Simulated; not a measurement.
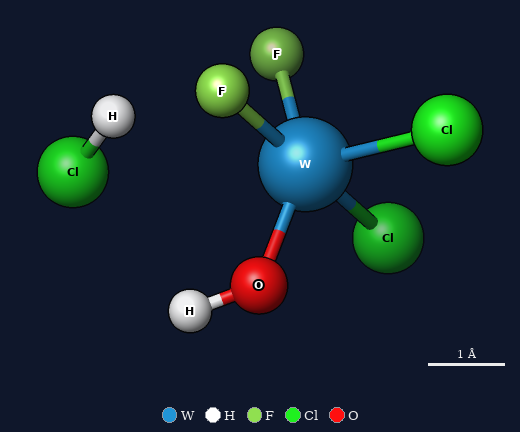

Fig. 1: The starting structure (ball-and-stick view, seen on its broad side). Sticks mark near contacts. Bond lengths as drawn: Cl–H 1.34 Å, Cl–W 2.27 to 2.32 Å, F–W 1.86 to 1.99 Å, H–O 0.98 Å and O–W 1.86 Å.

## Nudged elastic band, with input and output: WH2Cl3OF2

System: WH2Cl3OF2, multiplicity 2.
Method: UKS PBE/def2-SVP.

It belongs to a series of runs on one base structure; here: band between the two ends.

Input
```yaml
crystal:
  periodic: [false, false, false]
  atoms:
    - { symbol: W, position_ang: [-0.268664, -0.076078, -0.195684] }
    - { symbol: H, position_ang: [1.188686, 0.180881, 2.053102] }
    - { symbol: F, position_ang: [1.599329, 0.187932, 0.421684] }
    - { symbol: F, position_ang: [-0.456912, 1.70235, 0.309406] }
    - { symbol: Cl, position_ang: [-2.537798, -0.137553, -0.688494] }
    - { symbol: O, position_ang: [-0.205952, -1.840192, 0.374702] }
    - { symbol: H, position_ang: [-0.063126, -2.190609, 1.277619] }
    - { symbol: Cl, position_ang: [0.407577, -0.124221, -2.3591] }
    - { symbol: Cl, position_ang: [0.17846, -0.069612, 2.899067] }
magnetization:
  spin_polarized: true
  initial_magnetization: 1
basis:
  gaussian: { orbitals: def2-SVP }
hamiltonian:
  xc: pbe
neb:
  order_check: false
  images: 8
  f_tol: 0.05
  max_iterations: 60
  climbing: false
  final_atoms:
    - { symbol: W, position_ang: [-0.11575007, -0.17922094, -0.15409448] }
    - { symbol: H, position_ang: [0.24018427, 1.20697469, 2.7013992] }
    - { symbol: F, position_ang: [1.79884636, -0.37106989, 0.03403811] }
    - { symbol: F, position_ang: [0.16463583, 1.61305578, 0.34292335] }
    - { symbol: Cl, position_ang: [-2.42945396, 0.11948619, -0.16781964] }
    - { symbol: O, position_ang: [-0.23578344, -1.98863804, 0.31106468] }
    - { symbol: H, position_ang: [0.50994601, -2.52001637, 0.65419702] }
    - { symbol: Cl, position_ang: [0.05994713, -0.21374381, -2.42209998] }
    - { symbol: Cl, position_ang: [-0.15097213, -0.0339296, 2.79269374] }
  initial_path:
    images:
      - { positions_ang: [[-0.268664, -0.076078, -0.195684], [1.188686, 0.180881, 2.053102], [1.599329, 0.187932, 0.421684], [-0.456912, 1.70235, 0.309406], [-2.537798, -0.137553, -0.688494], [-0.205952, -1.840192, 0.374702], [-0.063126, -2.190609, 1.277619], [0.407577, -0.124221, -2.3591], [0.17846, -0.069612, 2.899067]] }
      - { positions_ang: [[-0.20574067, -0.0642964, -0.15482283], [0.91329265, 0.15750449, 2.03122119], [1.65802873, 0.14253721, 0.33887466], [-0.35296777, 1.72951697, 0.21737973], [-2.50144289, -0.11403845, -0.55558895], [-0.15611317, -1.8669514, 0.31046031], [0.03347197, -2.20428996, 1.21277509], [0.33776876, -0.12836324, -2.36763297], [0.1153024, -0.01872122, 3.05963578]] }
      - { positions_ang: [[-0.14281734, -0.05251481, -0.11396166], [0.63789931, 0.13412797, 2.00934038], [1.71672845, 0.09714243, 0.25606532], [-0.24902355, 1.75668395, 0.12535345], [-2.46508779, -0.09052389, -0.4226839], [-0.10627434, -1.89371079, 0.24621861], [0.13006993, -2.21797093, 1.14793118], [0.26796052, -0.13250548, -2.37616594], [0.0521448, 0.03216955, 3.22020456]] }
      - { positions_ang: [[-0.079894, -0.04073321, -0.07310049], [0.36250596, 0.11075146, 1.98745957], [1.77542818, 0.05174764, 0.17325598], [-0.14507932, 1.78385092, 0.03332718], [-2.42873268, -0.06700934, -0.28977885], [-0.05643551, -1.92047019, 0.18197692], [0.2266679, -2.23165189, 1.08308726], [0.19815228, -0.13664772, -2.38469891], [-0.0110128, 0.08306033, 3.38077333]] }
      - { positions_ang: [[-0.01697067, -0.02895161, -0.03223932], [0.08711262, 0.08737494, 1.96557876], [1.8341279, 0.00635285, 0.09044664], [-0.0411351, 1.8110179, -0.05869909], [-2.39237758, -0.04349479, -0.1568738], [-0.00659668, -1.94722958, 0.11773523], [0.32326587, -2.24533285, 1.01824335], [0.12834404, -0.14078996, -2.39323187], [-0.0741704, 0.1339511, 3.54134211]] }
      - { positions_ang: [[1.977e-05, -0.04041194, -0.02761827], [-0.01827646, 0.20138535, 2.03761178], [1.8562965, -0.05575847, 0.04737487], [0.02792577, 1.80109632, -0.05497494], [-2.38033935, -0.01493488, -0.09902109], [-0.00991128, -1.96372359, 0.11066441], [0.38694053, -2.28193367, 0.94897424], [0.0897185, -0.15073693, -2.40023187], [-0.11077397, 0.13791581, 3.52952286]] }
      - { positions_ang: [[-0.02892269, -0.07511419, -0.05923732], [0.04633872, 0.45278269, 2.20355864], [1.84193397, -0.13458632, 0.04404068], [0.06210329, 1.75408618, 0.04449963], [-2.392618, 0.01867039, -0.11622073], [-0.06637932, -1.9699522, 0.16076448], [0.4176919, -2.34145435, 0.87527994], [0.08227565, -0.16648865, -2.4056989], [-0.12082351, 0.09495446, 3.34531558]] }
      - { positions_ang: [[-0.05786515, -0.10981644, -0.09085637], [0.11095391, 0.70418002, 2.36950549], [1.82757143, -0.21341418, 0.04070649], [0.0962808, 1.70707605, 0.1439742], [-2.40489666, 0.05227565, -0.13342037], [-0.12284736, -1.97618081, 0.21086455], [0.44844327, -2.40097502, 0.80158563], [0.07483281, -0.18224037, -2.41116592], [-0.13087305, 0.0519931, 3.1611083]] }
      - { positions_ang: [[-0.08680761, -0.14451869, -0.12247543], [0.17556909, 0.95557736, 2.53545234], [1.8132089, -0.29224204, 0.0373723], [0.13045831, 1.66006591, 0.24344878], [-2.41717531, 0.08588092, -0.15062], [-0.1793154, -1.98240943, 0.26096461], [0.47919464, -2.4604957, 0.72789133], [0.06738997, -0.19799209, -2.41663295], [-0.14092259, 0.00903175, 2.97690102]] }
      - { positions_ang: [[-0.11575007, -0.17922094, -0.15409448], [0.24018427, 1.20697469, 2.7013992], [1.79884636, -0.37106989, 0.03403811], [0.16463583, 1.61305578, 0.34292335], [-2.42945396, 0.11948619, -0.16781964], [-0.23578344, -1.98863804, 0.31106468], [0.50994601, -2.52001637, 0.65419702], [0.05994713, -0.21374381, -2.42209998], [-0.15097213, -0.0339296, 2.79269374]] }
```

Hardware: 4 threads of Arm Neoverse V1, 24 GiB of memory available, shared host.

Run as:
```bash
dft run input.yaml --threads 4 --pin off --max-ram 5120MiB --backend cpu --events-out ev --progress --plain --runs-dir out
```

What the program printed
```
Engine: dft, aarch64-unknown-linux-gnu
Functional definition: PBE
  parameter kappa = 0.804
  parameter beta = 0.06672455060314922
  exchange = pbe_x(kappa = kappa, mu = beta*pi^2/3)
  correlation = pbe_c(beta = beta)
1447 factors; their error is unknown
mean field evaluation 1: about -46865.2910 eV, gradient 5.1e1 eV
mean field evaluation 2: about -46678.4367 eV, gradient 2.0e2 eV
mean field evaluation 4: about -46872.3443 eV, gradient 2.5e1 eV
mean field evaluation 8: about -46874.4809 eV, gradient 2.7e-1 eV
mean field evaluation 16: about -46874.3944 eV, gradient 1.6e-3 eV
mean field evaluation 32: about -46873.6588 eV, gradient 2.1e0 eV
mean field -46874.39435040 eV, -1722.6022197716 hartree, gradient 2.2e-5 eV, S^2 0.753194; 4 other end points of the search recorded, 0 dependent functions left out
the calculation of the forces begins
reference -46874.39441932 eV, -1722.6022223044 hartree; 47, 46 occupied and 91, 92 virtual orbitals, 1447 factors
1447 factors; their error is unknown
mean field evaluation 64: about -46874.3523 eV, gradient 1.9e-5 eV
mean field -46874.35228808 eV, -1722.6006740098 hartree, gradient 1.9e-5 eV, S^2 0.753298; 4 other end points of the search recorded, 0 dependent functions left out
[... from here on the field's lines of each further geometry are left out, up to the last ...]
NEB iter   1: max|band force component| = 1.059e1 eV/Å  barrier→ = 2.2158 eV  barrier← = 2.1737 eV  Δτ_max = 0.2000 Å  (1487 SCF iters)
NEB iter   2: max|band force component| = 3.860e0 eV/Å  barrier→ = 1.1375 eV  barrier← = 1.0955 eV  Δτ_max = 0.2000 Å  (412 SCF iters)
NEB iter   3: max|band force component| = 1.555e0 eV/Å  barrier→ = 0.7331 eV  barrier← = 0.6910 eV  Δτ_max = 0.1978 Å  (369 SCF iters)
NEB iter   4: max|band force component| = 9.962e-1 eV/Å  barrier→ = 0.4851 eV  barrier← = 0.4431 eV  Δτ_max = 0.2000 Å  (359 SCF iters)
NEB iter   5: max|band force component| = 1.479e0 eV/Å  barrier→ = 0.3381 eV  barrier← = 0.2960 eV  Δτ_max = 0.1044 Å  (346 SCF iters)
NEB iter   6: max|band force component| = 5.071e-1 eV/Å  barrier→ = 0.2697 eV  barrier← = 0.2276 eV  Δτ_max = 0.1904 Å  (349 SCF iters)
NEB iter   7: max|band force component| = 3.676e-1 eV/Å  barrier→ = 0.1684 eV  barrier← = 0.1264 eV  Δτ_max = 0.2000 Å  (344 SCF iters)
NEB iter   8: max|band force component| = 1.823e0 eV/Å  barrier→ = 0.4656 eV  barrier← = 0.4236 eV  Δτ_max = 0.0996 Å  (347 SCF iters)
NEB iter   9: max|band force component| = 6.069e-1 eV/Å  barrier→ = 0.1685 eV  barrier← = 0.1264 eV  Δτ_max = 0.2000 Å  (328 SCF iters)
NEB iter  10: max|band force component| = 8.223e-1 eV/Å  barrier→ = 0.1334 eV  barrier← = 0.0913 eV  Δτ_max = 0.1013 Å  (327 SCF iters)
NEB iter  11: max|band force component| = 5.750e-1 eV/Å  barrier→ = 0.0867 eV  barrier← = 0.0447 eV  Δτ_max = 0.0997 Å  (322 SCF iters)
NEB iter  12: max|band force component| = 3.002e-1 eV/Å  barrier→ = 0.0731 eV  barrier← = 0.0310 eV  Δτ_max = 0.1004 Å  (306 SCF iters)
NEB iter  13: max|band force component| = 2.703e-1 eV/Å  barrier→ = 0.0653 eV  barrier← = 0.0233 eV  Δτ_max = 0.0989 Å  (316 SCF iters)
NEB iter  14: max|band force component| = 1.070e-1 eV/Å  barrier→ = 0.0631 eV  barrier← = 0.0210 eV  Δτ_max = 0.1875 Å  (313 SCF iters)
NEB iter  15: max|band force component| = 7.266e-1 eV/Å  barrier→ = 0.1138 eV  barrier← = 0.0717 eV  Δτ_max = 0.0997 Å  (314 SCF iters)
NEB iter  16: max|band force component| = 1.820e-1 eV/Å  barrier→ = 0.0596 eV  barrier← = 0.0175 eV  Δτ_max = 0.0673 Å  (321 SCF iters)
NEB iter  17: max|band force component| = 1.400e-1 eV/Å  barrier→ = 0.0621 eV  barrier← = 0.0201 eV  Δτ_max = 0.1950 Å  (307 SCF iters)
NEB iter  18: max|band force component| = 1.082e0 eV/Å  barrier→ = 0.0912 eV  barrier← = 0.0491 eV  Δτ_max = 0.0988 Å  (333 SCF iters)
NEB iter  19: max|band force component| = 1.456e-1 eV/Å  barrier→ = 0.0590 eV  barrier← = 0.0169 eV  Δτ_max = 0.1225 Å  (320 SCF iters)
NEB iter  20: max|band force component| = 1.630e-1 eV/Å  barrier→ = 0.0596 eV  barrier← = 0.0175 eV  Δτ_max = 0.0612 Å  (311 SCF iters)
NEB iter  21: max|band force component| = 1.808e-1 eV/Å  barrier→ = 0.0608 eV  barrier← = 0.0187 eV  Δτ_max = 0.0304 Å  (308 SCF iters)
NEB iter  22: max|band force component| = 6.939e-2 eV/Å  barrier→ = 0.0596 eV  barrier← = 0.0176 eV  Δτ_max = 0.0613 Å  (294 SCF iters)
NEB iter  23: max|band force component| = 1.967e-1 eV/Å  barrier→ = 0.0684 eV  barrier← = 0.0264 eV  Δτ_max = 0.0307 Å  (291 SCF iters)
the calculation of the forces begins
reference -46874.34687446 eV, -1722.6004750628 hartree; 47, 46 occupied and 91, 92 virtual orbitals, 1447 factors
1447 factors; their error is unknown
mean field evaluation 2368: about -46874.2212 eV, gradient 8.7e-1 eV
mean field -46874.33399135 eV, -1722.6000016172 hartree, gradient 2.2e-5 eV, S^2 0.753240; 5 other end points of the search recorded, 0 dependent functions left out
the calculation of the forces begins
reference -46874.33406217 eV, -1722.6000042201 hartree; 47, 46 occupied and 91, 92 virtual orbitals, 1447 factors
NEB iter  24: max|band force component| = 4.023e-2 eV/Å  barrier→ = 0.0604 eV  barrier← = 0.0183 eV  Δτ_max = 0.0000 Å  (993 SCF iters)
```

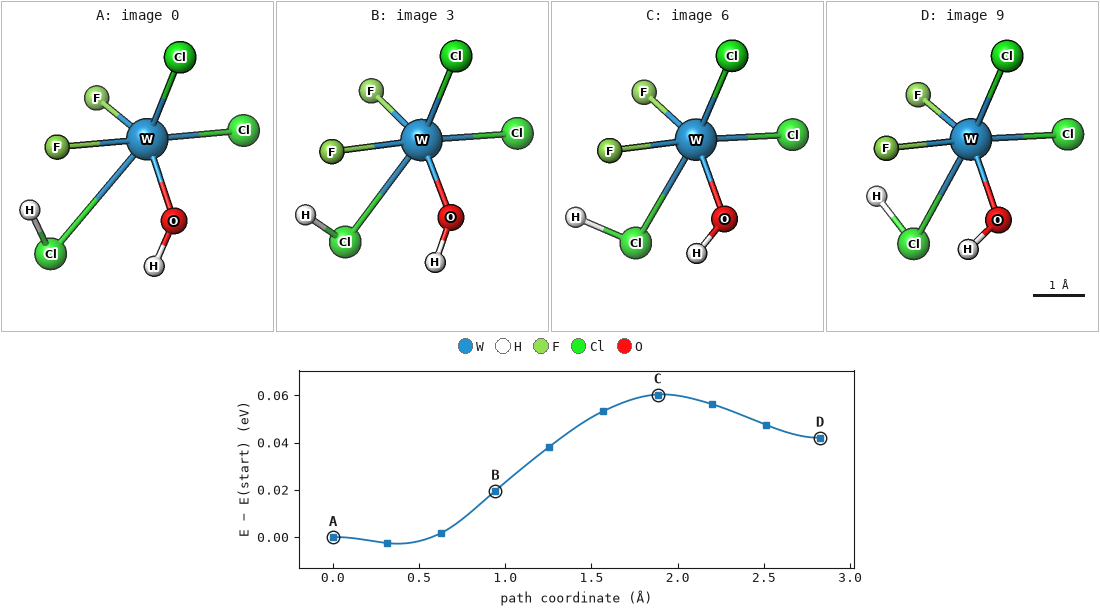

Fig. 2: Images of the last band (counted from 0; ball-and-stick, seen at a tilt) above the energy along the path; the line is a cubic interpolation that uses the forces. The highest image is number 6, 0.060 eV above the start and 0.018 eV above the end; the end lies 0.042 eV above the start. The path is 2.82 Å long. The band converged in 24 iterations.

```
Total energy: -46874.33406217 eV, -1722.6000042201 hartree
Atom 0 at    -0.196592    -0.131413    -0.163232 Å, force    -0.035051    -0.005345    -0.016136 eV/Å
Atom 1 at     0.814027     0.746156     2.705706 Å, force    -0.002900    -0.008186     0.018971 eV/Å
Atom 2 at     1.711412    -0.127534     0.198860 Å, force    -0.002870     0.008738    -0.016438 eV/Å
Atom 3 at    -0.093674     1.697046     0.229495 Å, force     0.004719     0.003929    -0.008148 eV/Å
Atom 4 at    -2.524176    -0.037847    -0.295668 Å, force     0.002455     0.000254    -0.007596 eV/Å
Atom 5 at    -0.180555    -1.940553     0.308983 Å, force     0.009497    -0.020380    -0.011596 eV/Å
Atom 6 at     0.503412    -2.435076     0.799027 Å, force    -0.006904    -0.000041     0.006548 eV/Å
Atom 7 at     0.102557    -0.196835    -2.418847 Å, force     0.013061     0.004539     0.017378 eV/Å
Atom 8 at    -0.294811     0.058953     2.727978 Å, force     0.017994     0.016494     0.017016 eV/Å
Dipole moment:     0.366999    -0.295436     0.747661 e Å
this run last wrote the band of iteration 24 to [file]
```

The last band as extended XYZ (Å, eV, eV/Å)
```
9
Properties=species:S:1:pos:R:3:forces:R:3 image=0 energy=-46874.39435
W    -0.2687   -0.0761   -0.1957    0.0155  -0.0019   0.0028
H     1.1887    0.1809    2.0531   -0.0089  -0.0060   0.0080
F     1.5993    0.1879    0.4217   -0.0076   0.0077  -0.0077
F    -0.4569    1.7024    0.3094    0.0000  -0.0028   0.0023
Cl   -2.5378   -0.1376   -0.6885   -0.0006   0.0009  -0.0021
O    -0.2060   -1.8402    0.3747   -0.0018   0.0011  -0.0109
H    -0.0631   -2.1906    1.2776   -0.0026  -0.0001   0.0117
Cl    0.4076   -0.1242   -2.3591   -0.0024  -0.0010   0.0029
Cl    0.1785   -0.0696    2.8991    0.0085   0.0021  -0.0071
9
Properties=species:S:1:pos:R:3:forces:R:3 image=1 energy=-46874.39685
W    -0.2319   -0.0755   -0.1449   -0.0080  -0.0006   0.0022
H     1.1728    0.2274    2.0616    0.0091   0.0023  -0.0102
F     1.6441    0.2030    0.4455    0.0040  -0.0002   0.0071
F    -0.4144    1.7258    0.2823    0.0030   0.0001  -0.0018
Cl   -2.5206   -0.1520   -0.5665    0.0016   0.0012   0.0031
O    -0.1393   -1.8598    0.3524    0.0012  -0.0017  -0.0022
H    -0.1044   -2.3508    1.1946    0.0024  -0.0035  -0.0025
Cl    0.3648   -0.1031   -2.3341   -0.0011   0.0002   0.0011
Cl    0.0705    0.0179    2.8013   -0.0122   0.0022   0.0031
9
Properties=species:S:1:pos:R:3:forces:R:3 image=2 energy=-46874.39259
W    -0.2368   -0.0741   -0.1147    0.0054   0.0081   0.0003
H     1.1177    0.2601    2.1022   -0.0059  -0.0097  -0.0130
F     1.6461    0.1559    0.4846   -0.0027   0.0108   0.0031
F    -0.3417    1.7512    0.2403   -0.0104   0.0006   0.0037
Cl   -2.5344   -0.1136   -0.4784   -0.0010  -0.0070  -0.0065
O    -0.1344   -1.8699    0.3349    0.0023  -0.0050  -0.0012
H     0.0586   -2.4557    1.0883   -0.0196   0.0020   0.0138
Cl    0.3113   -0.1068   -2.3196    0.0084   0.0033   0.0047
Cl   -0.0449    0.0859    2.7549    0.0236  -0.0031  -0.0049
9
Properties=species:S:1:pos:R:3:forces:R:3 image=3 energy=-46874.37475
W    -0.2379   -0.0798   -0.1207   -0.0152   0.0359   0.0053
H     1.0810    0.3067    2.2674    0.0384  -0.0032  -0.0542
F     1.6419    0.0920    0.4445    0.0154   0.0139   0.0158
F    -0.2789    1.7547    0.2176   -0.0183  -0.0053  -0.0093
Cl   -2.5485   -0.0749   -0.4261    0.0170  -0.0128  -0.0063
O    -0.1497   -1.8824    0.3154   -0.0222  -0.0013  -0.0028
H     0.2217   -2.4846    0.9831   -0.0120  -0.0098   0.0321
Cl    0.2487   -0.1267   -2.3412    0.0129   0.0091   0.0058
Cl   -0.1367    0.1279    2.7522   -0.0159  -0.0264   0.0136
9
Properties=species:S:1:pos:R:3:forces:R:3 image=4 energy=-46874.35608
W    -0.2382   -0.0900   -0.1325   -0.0145  -0.0006  -0.0033
H     1.0385    0.3912    2.4384    0.0173  -0.0222  -0.0268
F     1.6500    0.0097    0.3733   -0.0064   0.0163   0.0188
F    -0.2165    1.7476    0.2073   -0.0092  -0.0008  -0.0017
Cl   -2.5552   -0.0532   -0.3784   -0.0034  -0.0050  -0.0090
O    -0.1808   -1.8997    0.3128    0.0119   0.0132  -0.0012
H     0.3697   -2.4505    0.8981   -0.0171  -0.0078   0.0141
Cl    0.1850   -0.1472   -2.3670    0.0105   0.0031   0.0087
Cl   -0.2107    0.1251    2.7403    0.0109   0.0038   0.0003
9
Properties=species:S:1:pos:R:3:forces:R:3 image=5 energy=-46874.34099
W    -0.2244   -0.1132   -0.1543   -0.0035  -0.0253   0.0021
H     0.9524    0.5586    2.6164    0.0246  -0.0141  -0.0132
F     1.6733   -0.0433    0.2757   -0.0058   0.0108   0.0077
F    -0.1791    1.7222    0.2041   -0.0089   0.0059  -0.0028
Cl   -2.5489   -0.0748   -0.3410   -0.0010  -0.0025  -0.0044
O    -0.1691   -1.9238    0.3087    0.0077   0.0421  -0.0026
H     0.4689   -2.4243    0.8502   -0.0079  -0.0152   0.0089
Cl    0.1359   -0.1745   -2.3997    0.0053  -0.0008   0.0015
Cl   -0.2672    0.1060    2.7323   -0.0107  -0.0010   0.0028
9
Properties=species:S:1:pos:R:3:forces:R:3 image=6 energy=-46874.33399
W    -0.1966   -0.1314   -0.1632   -0.0351  -0.0053  -0.0161
H     0.8140    0.7462    2.7057   -0.0029  -0.0082   0.0190
F     1.7114   -0.1275    0.1989   -0.0029   0.0087  -0.0164
F    -0.0937    1.6970    0.2295    0.0047   0.0039  -0.0081
Cl   -2.5242   -0.0378   -0.2957    0.0025   0.0003  -0.0076
O    -0.1806   -1.9406    0.3090    0.0095  -0.0204  -0.0116
H     0.5034   -2.4351    0.7990   -0.0069   0.0000   0.0065
Cl    0.1026   -0.1968   -2.4188    0.0131   0.0045   0.0174
Cl   -0.2948    0.0590    2.7280    0.0180   0.0165   0.0170
9
Properties=species:S:1:pos:R:3:forces:R:3 image=7 energy=-46874.33802
W    -0.1736   -0.1526   -0.1776   -0.0017  -0.0045   0.0012
H     0.6403    0.9407    2.7658   -0.0118   0.0136   0.0042
F     1.7404   -0.2032    0.1208    0.0033  -0.0052  -0.0072
F    -0.0255    1.6621    0.2687    0.0047  -0.0016   0.0033
Cl   -2.4988   -0.0082   -0.2899    0.0015   0.0025   0.0021
O    -0.1963   -1.9603    0.3071    0.0009  -0.0008  -0.0022
H     0.5166   -2.4398    0.7720   -0.0002  -0.0008  -0.0032
Cl    0.1038   -0.2095   -2.4348   -0.0009   0.0008  -0.0012
Cl   -0.2652    0.0036    2.7602    0.0041  -0.0040   0.0029
9
Properties=species:S:1:pos:R:3:forces:R:3 image=8 energy=-46874.34680
W    -0.1468   -0.1676   -0.1704    0.0011   0.0067   0.0054
H     0.4427    1.0936    2.7450   -0.0182   0.0137  -0.0022
F     1.7695   -0.2887    0.0723    0.0041  -0.0082  -0.0053
F     0.0649    1.6339    0.3160    0.0065  -0.0036   0.0027
Cl   -2.4672    0.0483   -0.2449    0.0019   0.0027   0.0045
O    -0.2173   -1.9763    0.3083   -0.0017  -0.0081  -0.0009
H     0.5202   -2.4687    0.7196    0.0026   0.0002  -0.0066
Cl    0.0888   -0.2098   -2.4328   -0.0021   0.0003   0.0000
Cl   -0.2133   -0.0319    2.7791    0.0058  -0.0037   0.0024
9
Properties=species:S:1:pos:R:3:forces:R:3 image=9 energy=-46874.35229
W    -0.1158   -0.1792   -0.1541   -0.0169   0.0032   0.0105
H     0.2402    1.2070    2.7014   -0.0055  -0.0165  -0.0029
F     1.7988   -0.3711    0.0340    0.0054  -0.0025  -0.0094
F     0.1646    1.6131    0.3429    0.0061   0.0097   0.0035
Cl   -2.4295    0.1195   -0.1678    0.0112  -0.0042  -0.0015
O    -0.2358   -1.9886    0.3111   -0.0027  -0.0237   0.0024
H     0.5099   -2.5200    0.6542   -0.0016   0.0155  -0.0006
Cl    0.0599   -0.2137   -2.4221    0.0024   0.0024  -0.0004
Cl   -0.1510   -0.0339    2.7927    0.0016   0.0160  -0.0015
```

Summary

- outcome: converged
- highest image above the start: 0.060 eV
- highest image above the end: 0.018 eV
- wall time: 15 min (CPU time 59 min)
- peak memory: 0.45 GiB

Remarks

Whether the highest image is a saddle point, and of what order, was not checked.
